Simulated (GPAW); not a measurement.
# 1 ML Ni on Cu(111), fcc site, 3 substrate layers: which magnetic order is lowest

A self-consistent run ends on one state, which hangs on the start. Several orders of 1 ML Ni on Cu(111), fcc site, 3 substrate layers are started in GPAW and their energies compared.

Main program and level: GPAW 26.7.0; PBE; plane waves with GPAW's PAW setups, scalar-relativistic.

## (1) Starting point

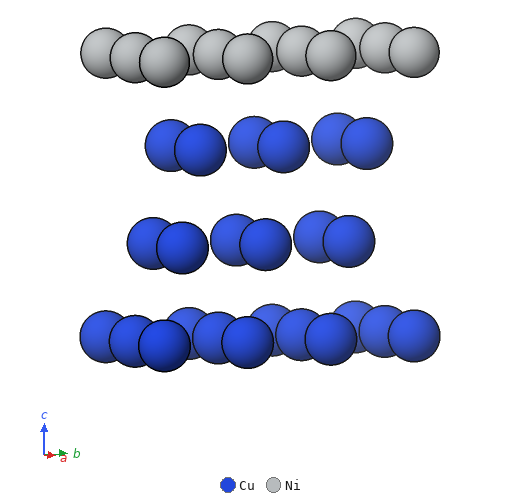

The cell as given, from the side, with the c axis up (copper blue, nickel light grey). 2×3×1 cells are drawn. Some periodic images of atoms are drawn too.

The cell holds 4 atoms: 3 Cu and 1 Ni. Cell: a = 2.556 Å, b = 2.556 Å, c = 20.215 Å, α = 90.0°, β = 90.0°, γ = 120.0°. pseudomorphic film on the substrate's lattice, hard-sphere layer spacings, unrelaxed, 14 A of vacuum. Vacuum lies along c.

## (2) Start 1: ferro +

The parallel start comes first: it fits the smallest cell, keeps the most symmetry and shows whether parallel moments form.

order1.py reads:

```python
import json
import numpy as np
from ase import Atoms
from ase.parallel import paropen, parprint
from gpaw import GPAW

atoms = Atoms(['Cu', 'Cu', 'Cu', 'Ni'],
    cell=[[2.556191, 0.0, 0.0],
         [-1.278096, 2.213726, 0.0],
         [0.0, 0.0, 20.214529]],
    scaled_positions=[[0.0, 0.0, 0.346286],
         [0.666667, 0.333333, 0.449534],
         [0.333333, 0.666667, 0.552783],
         [0.0, 0.0, 0.653714]],
    pbc=True,
    magmoms=[0.0, 0.0, 0.0, 1.0])
atoms.calc = GPAW(mode={'name': 'pw', 'ecut': 500},
    xc='PBE',
    kpts={'size': (16, 16, 1), 'gamma': True},
    occupations={'name': 'fermi-dirac', 'width': 0.05},
    convergence={'density': 1e-05, 'energy': 1e-05},
    maxiter=250,
    symmetry={'tolerance': 1e-4},
    txt='order1.txt')
e = atoms.get_potential_energy(force_consistent=True)
res = {'free_energy': e, 'energy_sigma0': atoms.get_potential_energy(), 'fermi_energy': atoms.calc.get_fermi_level()}
res['moments'] = atoms.get_magnetic_moments().tolist()
res['total'] = atoms.get_magnetic_moment()
parprint('site moments (muB):', np.round(res['moments'], 3))
parprint(f"total moment: {res['total']:.3f} muB")
parprint(f'free energy: {e:.6f} eV')
atoms.calc.write('order1.gpw')
with paropen('results.json', 'w') as f:
    json.dump(res, f)
```

Launch:

```console
OMP_NUM_THREADS=1 mpirun -n 4 gpaw python order1.py > order1.log
```

Log:

```text
site moments (muB): [-0.002 -0.003 -0.005  0.155]
total moment: 0.126 muB
free energy: -17.100209 eV

--- order1.txt ---
Input parameters:
  mode=PW(ecut=500),
  convergence={'density': 1e-05, 'energy': 1e-05},
  kpts=MonkhorstPack(size=(16, 16, 1), gamma=True),
  maxiter=250,
  occupations=Occupations(name='fermi-dirac', width=0.05),
  symmetry=Symmetry(tolerance=0.0001),
  xc=XC(name='PBE')

Diagonalizing LCAO Hamiltonian
Converting LCAO to pw mode

       Ni

        Cu

           Cu

       Cu

Atoms  # Å, Bohr magnetons
|   | symbol |         x |        y |         z |    initial magnetic moments |
|---|--------|-----------|----------|-----------|-----------------------------|
| 0 |     Cu |  0.000000 | 0.000000 |  7.000008 | ( 0.0000,  0.0000,  0.0000) |
| 1 |     Cu |  1.278097 | 0.737908 |  9.087118 | ( 0.0000,  0.0000,  0.0000) |
| 2 |     Cu | -0.000002 | 1.475818 | 11.174248 | ( 0.0000,  0.0000,  0.0000) |
| 3 |     Ni |  0.000000 | 0.000000 | 13.214521 | ( 0.0000,  0.0000,  1.0000) |

Unit cell  # Å
| periodic |         x |        y |         z |   lengths |     angles |
|----------|-----------|----------|-----------|-----------|------------|
|      yes |  2.556191 | 0.000000 |  0.000000 |  2.556191 |  90.000000 |
|      yes | -1.278096 | 2.213726 |  0.000000 |  2.556191 |  90.000000 |
|      yes |  0.000000 | 0.000000 | 20.214529 | 20.214529 | 120.000014 |

Number of symmetries: 6

BZ-sampling:
  Number of BZ points: 256
  Number of IBZ points: 30

  Monkhorst-Pack size: [16, 16, 1]
  Monkhorst-Pack shift: [0.03125, 0.03125, 0.0]

K-points  # in reciprocal-cell coordinates
|     |                                coordinates |     weight |
|-----|--------------------------------------------|------------|
|   0 | (  0.00000000,   0.00000000,   0.00000000) | 0.00390625 |
|   1 | (  0.06250000,   0.00000000,   0.00000000) | 0.02343750 |
|   2 | (  0.12500000,  -0.06250000,   0.00000000) | 0.02343750 |
|   3 | (  0.12500000,   0.00000000,   0.00000000) | 0.02343750 |
|   4 | (  0.18750000,  -0.06250000,   0.00000000) | 0.04687500 |
|   5 | (  0.18750000,   0.00000000,   0.00000000) | 0.02343750 |
|   6 | (  0.25000000,  -0.12500000,   0.00000000) | 0.02343750 |
|   7 | (  0.25000000,  -0.06250000,   0.00000000) | 0.04687500 |
|   8 | (  0.25000000,   0.00000000,   0.00000000) | 0.02343750 |
|   9 | (  0.31250000,  -0.12500000,   0.00000000) | 0.04687500 |
| ... |                                            |            |
|  29 | (  0.50000000,   0.50000000,   0.00000000) | 0.01171875 |

Plane wave coefficients: 2927
Cutoff: 500.0 eV

Spin-components: 2 (collinear spins)
Bands:           34
Projectors:      24
Spin-degeneracy: 1
Datatype:        complex128

Parallelization:
  kpt:    4
  domain: 1
  band:   1

Density:
  Valence electrons: 49.0
  Components: 2
  Grid points: [ 14  14 105]
  Charge: 0.0  # |e|

Potential:
  Grid points: [ 14  14 105]

species:
  Cu:
    name:    Copper
    Z:       29.0
    valence: 11
    core:    18
    charge:  0.0  # [|e|]
    compensation charges:
      type: gauss
      rc: 0.33  # [Å]
      lmax: 2
    cutoffs:
      filter: 2.06  # [Å]
      core: 2.43  # [Å]
    projectors
    | kind |    occ | energy [eV] | rcut [Å] |
    |------|--------|-------------|----------|
    |   4s |  1.000 |      -4.609 |    1.164 |
    |   4p |  0.000 |      -0.698 |    1.164 |
    |   3d | 10.000 |      -5.039 |    1.058 |
    |    s |        |      22.603 |    1.164 |
    |    p |        |      26.513 |    1.164 |
    |    d |        |      22.172 |    1.058 |

    Using partial waves for Cu as LCAO basis

  Ni:
    name:    Nickel
    Z:       28.0
    valence: 16
    core:    12
    charge:  0.0  # [|e|]
    compensation charges:
      type: gauss
      rc: 0.36  # [Å]
      lmax: 2
    cutoffs:
      filter: 2.14  # [Å]
      core: 1.98  # [Å]
    projectors
    | kind |    occ | energy [eV] | rcut [Å] |
    |------|--------|-------------|----------|
    |   4s |  2.000 |      -5.642 |    1.164 |
    |   3p |  6.000 |     -71.394 |    1.207 |
    |   4p |  0.000 |      -1.226 |    1.207 |
    |   3d |  8.000 |      -8.875 |    1.138 |
    |    s |        |      21.570 |    1.164 |
    |    d |        |      18.337 |    1.138 |

    Using partial waves for Ni as LCAO basis

Reference energy: -176432.353971  # eV

eigensolver:
  PPCG
  Converge bands: occupied
  niter=2

density mixing:
  MSR1-Mixer
  Pratt-step length: 0.05
  Maximum mixing coefficient: 0.75
  Old densities: 10
  SVD Regularization: 0.005
  Good broyden scale: 1.0
  Trust region scale: 1.0
  Backstep threshold: 4.0
  History deletion threshold: 6.0
  Fourier metric: weight=20.0, sigma=0.015

occupation numbers:
  Fermi-Dirac:
    width: 0.0500  # eV

poisson solver:
  ecut: 4000.0  # eV

xc functional:
  name: PBE with 2 nearest neighbor stencil

convergence criteria:
- Maximum integral of absolute [dens]ity change: 1e-05 electrons / valence electron
- Maximum [total energy] change in last 3 cyles: 1e-05 eV / valence electron
- Maximum integral of absolute [eigenst]ate change: 4e-08 eV^2 / valence electron
maximum number of iterations: 250

SCF iterations
|iter     |      energy | eigst |  dens |  magmom |
|---------|-------------|-------|-------|---------|
|iter:   1|       0s |  -24.886363 | +0.26 |       |  +1.0009|
|iter:   2|       2s |  -22.311796 | -0.86 | -0.79 |  +0.9530|
|iter:   3|       4s |  -19.334468 | -1.40 | -0.89 |  +0.9785|
|iter:   4|       5s |  -17.750940 | -1.65 | -0.97 |  +0.9359|
|iter:   5|       7s |  -17.237445 | -1.87 | -1.30 |  +0.9104|
|iter:   6|       9s |  -17.104497 | -2.11 | -1.43 |  +0.8450|
|iter:   7|      11s |  -17.101734 | -3.44 | -1.74 |  +0.8162|
|iter:   8|      13s |  -17.075649 | -3.05 | -1.72 |  +0.7136|
|iter:   9|      15s |  -17.074290 | -3.43 | -1.96 |  +0.6628|
|iter:  10|      17s |  -17.075581 | -3.60 | -2.05 |  +0.5712|
|iter:  11|      19s |  -17.076220 | -3.83 | -2.34 |  +0.5135|
|iter:  12|      21s |  -17.081154 | -4.24 | -2.53 |  +0.4399|
|iter:  13|      23s |  -17.080311 | -4.19 | -2.42 |  +0.4123|
|iter:  14|      25s |  -17.084203 | -4.10 | -2.59 |  +0.3031|
|iter:  15|      27s |  -17.087727 | -3.76 | -2.56 |  +0.1956|
|iter:  16|      29s |  -17.088607 | -3.60 | -2.50 |  +0.1080|
|iter:  17|      31s |  -17.087788 | -4.30 | -2.69 |  +0.1422|
|iter:  18|      33s |  -17.087651 | -4.82 | -2.95 |  +0.1409|
|iter:  19|      34s |  -17.088455 | -4.96 | -3.03 |  +0.1354|
|iter:  20|      36s |  -17.088000 | -5.58 | -3.18 |  +0.1400|
|iter:  21|      38s |  -17.088193c| -5.74 | -3.56 |  +0.1371|
|iter:  22|      40s |  -17.088150c| -6.33 | -3.73 |  +0.1355|
|iter:  23|      42s |  -17.088170c| -6.18 | -3.99 |  +0.1324|
|iter:  24|      44s |  -17.088286c| -6.31 | -4.15 |  +0.1282|
|iter:  25|      46s |  -17.088220c| -6.02 | -4.01 |  +0.1254|
|iter:  26|      48s |  -17.088255c| -6.58 | -4.01 |  +0.1254|
|iter:  27|      50s |  -17.088246c| -7.56c| -4.61 |  +0.1258|
|iter:  28|      51s |  -17.088245c| -7.83c| -5.04c|  +0.1258|

Converged in 28 steps
Energy contributions relative to reference atoms: (reference = -176432.353971)

Energy contributions:
  Kinetic:         -32.979290
  Coulomb:          26.061973
  Zero:              0.320541
  External:          0.000000
  Xc:              -10.479505
  Entropy:          -0.023928
  Spinorbit:         0.000000
  ----------------------------
  Free energy:     -17.100209
  Extrapolated:    -17.088245

dipole moment: (-5.365741, -9.294603, -0.023874)  # |e|*Ang

Total magnetic moment: (0.000000, 0.000000, 0.125816)

Local magnetic moments
|        x |        y |         z |
|----------|----------|-----------|
| 0.000000 | 0.000000 | -0.001677 |  # Cu   0
| 0.000000 | 0.000000 | -0.002543 |  # Cu   1
| 0.000000 | 0.000000 | -0.004823 |  # Cu   2
| 0.000000 | 0.000000 |  0.155450 |  # Ni   3

Fermi level: 0.369
Eigenvalues  # (at kpt = [0.000, 0.000, 0.000])
| band index |      eig [eV] | occ [0-1] |      eig [eV] | occ [0-1] |
|------------|---------------|-----------|---------------|-----------|
|          0 |       -62.753 |     1.000 |       -62.547 |     1.000 |
|        ... |               |           |               |           |
|         19 |        -1.486 |     1.000 |        -1.412 |     1.000 |
|         20 |        -1.335 |     1.000 |        -1.330 |     1.000 |
|         21 |        -1.335 |     1.000 |        -1.330 |     1.000 |
|         22 |        -0.950 |     1.000 |        -0.789 |     1.000 |
|         23 |        -0.950 |     1.000 |        -0.789 |     1.000 |
|         24 |        -0.493 |     1.000 |        -0.462 |     1.000 |
|         25 |         0.176 |     0.980 |         0.321 |     0.724 |
|         26 |         0.176 |     0.980 |         0.321 |     0.724 |
|         27 |         0.517 |     0.049 |         0.508 |     0.059 |
|         28 |         4.824 |     0.000 |         4.825 |     0.000 |
|         29 |         5.132 |     0.000 |         5.127 |     0.000 |
|         30 |         6.579 |     0.000 |         6.576 |     0.000 |
|         31 |         6.901 |     0.000 |         6.901 |     0.000 |
|         32 |         9.281 |     0.000 |         9.276 |     0.000 |
|         33 |         9.878 |     0.000 |         9.879 |     0.000 |

No gap
No difference between direct/indirect transitions
```

Wall time 56 s (4 MPI ranks of Arm Neoverse V2, shared host); peak memory 0.92 GiB.

Spin moment in the augmentation sphere by atom:

```tsv
atom	spin moment in the augmentation sphere (μB)
Cu1	-0.002
Cu2	-0.003
Cu3	-0.005
Ni4	0.155
```

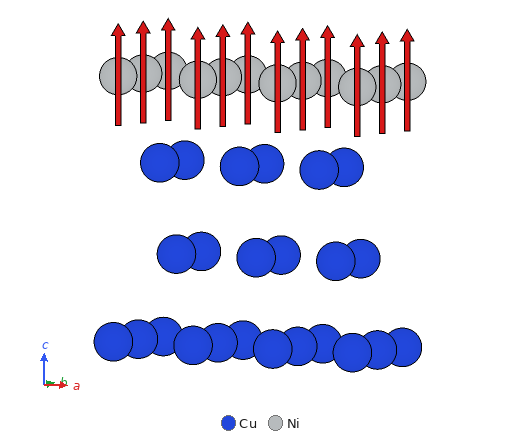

Spin moment in the augmentation sphere as arrows, the longest 0.155 μB. Up and down stand for the sign. Arrows give size and sign along the axis of quantisation, drawn up and down the page. 3×2×1 cells are drawn. Some periodic images of atoms are drawn too.

Read from the output:

- magnetization: 0.1258 μB
- final state: ferromagnetic

After 28 cycles the largest moment stands at 0.155 μB.

## (3) Order 2, typed as antiferro q=(0,1/2,0) +-

Another pattern of signs weighs the neighbour shells otherwise.

This order needs a doubled cell of 8 atoms. Its mesh is chosen so that both cells sample the same points.

order2.py reads:

```python
import json
import numpy as np
from ase import Atoms
from ase.parallel import paropen, parprint
from gpaw import GPAW

atoms = Atoms(['Cu', 'Cu', 'Cu', 'Cu', 'Cu', 'Cu', 'Ni', 'Ni'],
    cell=[[2.556191, 0.0, 0.0],
         [-2.556192, 4.427452, 0.0],
         [0.0, 0.0, 20.214529]],
    scaled_positions=[[0.0, 0.0, 0.346286],
         [0.0, 0.5, 0.346286],
         [0.666667, 0.1666665, 0.449534],
         [0.666667, 0.6666665, 0.449534],
         [0.333333, 0.3333335, 0.552783],
         [0.333333, 0.8333335, 0.552783],
         [0.0, 0.0, 0.653714],
         [0.0, 0.5, 0.653714]],
    pbc=True,
    magmoms=[0.0, 0.0, 0.0, 0.0, 0.0, 0.0, 1.0, -1.0])
atoms.calc = GPAW(mode={'name': 'pw', 'ecut': 500},
    xc='PBE',
    kpts={'size': (16, 8, 1), 'gamma': True},
    occupations={'name': 'fermi-dirac', 'width': 0.05},
    convergence={'density': 1e-05, 'energy': 1e-05},
    maxiter=250,
    symmetry={'tolerance': 1e-4},
    txt='order2.txt')
e = atoms.get_potential_energy(force_consistent=True)
res = {'free_energy': e, 'energy_sigma0': atoms.get_potential_energy(), 'fermi_energy': atoms.calc.get_fermi_level()}
res['moments'] = atoms.get_magnetic_moments().tolist()
res['total'] = atoms.get_magnetic_moment()
parprint('site moments (muB):', np.round(res['moments'], 3))
parprint(f"total moment: {res['total']:.3f} muB")
parprint(f'free energy: {e:.6f} eV')
atoms.calc.write('order2.gpw')
with paropen('results.json', 'w') as f:
    json.dump(res, f)
```

Launch:

```console
OMP_NUM_THREADS=1 mpirun -n 4 gpaw python order2.py > order2.log
```

Log:

```text
Input parameters:
  mode=PW(ecut=500),
  convergence={'density': 1e-05, 'energy': 1e-05},
  kpts=MonkhorstPack(size=(16, 8, 1), gamma=True),
  maxiter=250,
  occupations=Occupations(name='fermi-dirac', width=0.05),
  symmetry=Symmetry(tolerance=0.0001),
  xc=XC(name='PBE')

Diagonalizing LCAO Hamiltonian
Converting LCAO to pw mode

         Ni
          Ni

           Cu

            Cu
              Cu

         Cu
          Cu

Atoms  # Å, Bohr magnetons
|   | symbol |         x |        y |         z |    initial magnetic moments |
|---|--------|-----------|----------|-----------|-----------------------------|
| 0 |     Cu |  0.000000 | 0.000000 |  7.000008 | ( 0.0000,  0.0000,  0.0000) |
| 1 |     Cu | -1.278096 | 2.213726 |  7.000008 | ( 0.0000,  0.0000,  0.0000) |
| 2 |     Cu |  1.278097 | 0.737908 |  9.087118 | ( 0.0000,  0.0000,  0.0000) |
| 3 |     Cu |  0.000001 | 2.951634 |  9.087118 | ( 0.0000,  0.0000,  0.0000) |
| 4 |     Cu | -0.000002 | 1.475818 | 11.174248 | ( 0.0000,  0.0000,  0.0000) |
| 5 |     Cu | -1.278098 | 3.689544 | 11.174248 | ( 0.0000,  0.0000,  0.0000) |
| 6 |     Ni |  0.000000 | 0.000000 | 13.214521 | ( 0.0000,  0.0000,  1.0000) |
| 7 |     Ni | -1.278096 | 2.213726 | 13.214521 | ( 0.0000,  0.0000, -1.0000) |

Number of symmetries: 1

BZ-sampling:
  Number of BZ points: 128
  Number of IBZ points: 66

  Monkhorst-Pack size: [16, 8, 1]
  Monkhorst-Pack shift: [0.03125, 0.0625, 0.0]

Plane wave coefficients: 5852
Cutoff: 500.0 eV

Spin-components: 2 (collinear spins)
Bands:           63
Projectors:      48
Spin-degeneracy: 1
Datatype:        complex128

Parallelization:
  kpt:    4
  domain: 1
  band:   1

Density:
  Valence electrons: 98.0
  Components: 2
  Grid points: [ 14  27 105]
  Charge: 0.0  # |e|

Potential:
  Grid points: [ 14  27 105]

[... setups left out ...]
Reference energy: -352864.707941  # eV

convergence criteria:
- Maximum integral of absolute [dens]ity change: 1e-05 electrons / valence electron
- Maximum [total energy] change in last 3 cyles: 1e-05 eV / valence electron
- Maximum integral of absolute [eigenst]ate change: 4e-08 eV^2 / valence electron
maximum number of iterations: 250

SCF iterations
|iter     |      energy | eigst |  dens |  magmom |
|---------|-------------|-------|-------|---------|
|iter:   1|       0s |  -49.714340 | +0.41 |       |  +0.0000|
|iter:   2|      19s |  -44.388579 | -0.39 | -0.79 |  +0.0000|
|iter:   3|      38s |  -38.802981 | -0.97 | -0.90 |  +0.0000|
|iter:   4|      57s |  -35.446447 | -1.27 | -0.97 |  +0.0000|
|iter:   5|      76s |  -34.424485 | -1.51 | -1.32 |  +0.0000|
|iter:   6|      95s |  -34.167022 | -1.62 | -1.43 |  +0.0000|
|iter:   7|     114s |  -34.165343 | -2.89 | -1.71 |  -0.0000|
|iter:   8|     133s |  -34.121476 | -2.73 | -1.72 |  +0.0000|
|iter:   9|     152s |  -34.152020 | -2.84 | -1.95 |  -0.0001|
|iter:  10|     171s |  -34.165503 | -2.82 | -2.03 |  +0.0004|
[... 56 iterations left out ...]
|iter:  67|    1260s |  -34.176110c| -6.88 | -4.69 |  +0.0033|
|iter:  68|    1279s |  -34.176118c| -7.57c| -4.91 |  +0.0055|
|iter:  69|    1298s |  -34.176154c| -5.67 | -4.85 |  +0.0284|
|iter:  70|    1317s |  -34.176156c| -7.71c| -4.39 |  +0.0285|
|iter:  71|    1336s |  -34.176148c| -7.12 | -4.35 |  +0.0242|
|iter:  72|    1356s |  -34.176160c| -6.91 | -4.47 |  +0.0296|
|iter:  73|    1375s |  -34.176089c| -6.39 | -4.38 |  +0.0198|
|iter:  74|    1394s |  -34.176128c| -7.33 | -4.35 |  +0.0177|
|iter:  75|    1413s |  -34.176123c| -7.67c| -4.61 |  +0.0159|
|iter:  76|    1432s |  -34.176120c| -7.71c| -4.66 |  +0.0141|
```

Elapsed: 25 min, on 4 MPI ranks; peak memory 1.9 GiB.

The run was cut off at its time limit.

It was cut off while still iterating. More time helps where the residual falls; where it has stalled, the mixing must change.

## (4) Start 3: no spin polarisation

A run without seeds gives the energy of the state without moments.

nospin.py reads:

```python
import json
import numpy as np
from ase import Atoms
from ase.parallel import paropen, parprint
from gpaw import GPAW

atoms = Atoms(['Cu', 'Cu', 'Cu', 'Ni'],
    cell=[[2.556191, 0.0, 0.0],
         [-1.278096, 2.213726, 0.0],
         [0.0, 0.0, 20.214529]],
    scaled_positions=[[0.0, 0.0, 0.346286],
         [0.666667, 0.333333, 0.449534],
         [0.333333, 0.666667, 0.552783],
         [0.0, 0.0, 0.653714]],
    pbc=True)
atoms.calc = GPAW(mode={'name': 'pw', 'ecut': 500},
    xc='PBE',
    kpts={'size': (16, 16, 1), 'gamma': True},
    occupations={'name': 'fermi-dirac', 'width': 0.05},
    convergence={'density': 1e-05, 'energy': 1e-05},
    maxiter=250,
    symmetry={'tolerance': 1e-4},
    txt='nospin.txt')
e = atoms.get_potential_energy(force_consistent=True)
res = {'free_energy': e, 'energy_sigma0': atoms.get_potential_energy(), 'fermi_energy': atoms.calc.get_fermi_level()}
parprint(f'free energy: {e:.6f} eV')
atoms.calc.write('nospin.gpw')
with paropen('results.json', 'w') as f:
    json.dump(res, f)
```

Launch:

```console
OMP_NUM_THREADS=1 mpirun -n 4 gpaw python nospin.py > nospin.log
```

Log:

```text
free energy: -17.099939 eV

--- nospin.txt ---
Input parameters:
  mode=PW(ecut=500),
  convergence={'density': 1e-05, 'energy': 1e-05},
  kpts=MonkhorstPack(size=(16, 16, 1), gamma=True),
  maxiter=250,
  occupations=Occupations(name='fermi-dirac', width=0.05),
  symmetry=Symmetry(tolerance=0.0001),
  xc=XC(name='PBE')

Diagonalizing LCAO Hamiltonian
Converting LCAO to pw mode

       Ni

        Cu

           Cu

[...]
|          0 |       -62.641 |     2.000 |
|        ... |               |           |
|         19 |        -1.441 |     2.000 |
|         20 |        -1.337 |     2.000 |
|         21 |        -1.337 |     2.000 |
|         22 |        -0.863 |     2.000 |
[...]
|         30 |         6.577 |     0.000 |
|         31 |         6.901 |     0.000 |
|         32 |         9.357 |     0.000 |
|         33 |         9.895 |     0.000 |

No gap
No difference between direct/indirect transitions

[key lines of the parts left out:]
Free energy:     -17.099939
Converged in 18 steps
dipole moment: (-5.365880, -9.294503, -0.024617)  # |e|*Ang
Fermi level: 0.359
```

Elapsed: 21 s, on 4 MPI ranks; peak memory 0.81 GiB; 82 s of CPU time.

Read from the output:

* final state: non-magnetic (no spin polarisation)

It lies 0.270 meV a seeded atom over the first start.

## (5) The states side by side

These are free energies at a smearing of 0.05 eV, so its entropy term is in the differences. They are divided by the number of seeded atoms, so that cells of unlike size compare. Wavevectors q in the names are fractions of the reciprocal vectors of the first run's cell.

Orders:

```tsv
start	final state	typed order kept	energy over the lowest (meV a seeded atom)	largest site moment (μB)	net moment (μB a primitive cell)	mesh matched	CPU time (s)
ferro +	ferromagnetic	yes	0	0.1555	0.1258	yes	225.6
no spin polarisation	non-magnetic	-	0.2701	0	0	yes	82.21
```

## (6) Results

```
lower run                          : with moments
largest site moment                : 0.155 μB
next state                         : non-magnetic, 0.270 meV a seeded atom higher
energy gained by spin polarisation : 0.270 meV a seeded atom
```

**Reading.** No opposed order could be compared. The parallel start holds moments up to 0.155 μB. The two lowest states lie so close that the mesh, the functional or spin–orbit coupling could swap them. Spin polarisation gains little. 1 start gave no converged result and is missing from the ranking; where cut off, the energy had nearly settled, +0.2 meV a seeded atom from the lowest, so the ranking at the top is open. No antiferromagnetic order was obtained, so the session says nothing on how the moments order.

[Logs and program files are shortened in this print: banners, set-up blocks, solver, clock and traceback lines can be left out without a mark of their own.]

[Logs are printed without paths, hosts, clocks, repeated set-up lines and the standing remarks that a program may print on its own settings, such as how far it seeks lower states.]

[Hosts, paths, dates, database ids (printed as entryN), source tags and the programs' standing remarks are cut or masked in the printed files.]

[Where a cell is said to come from a database of computed structures, the database is the Materials Project.]
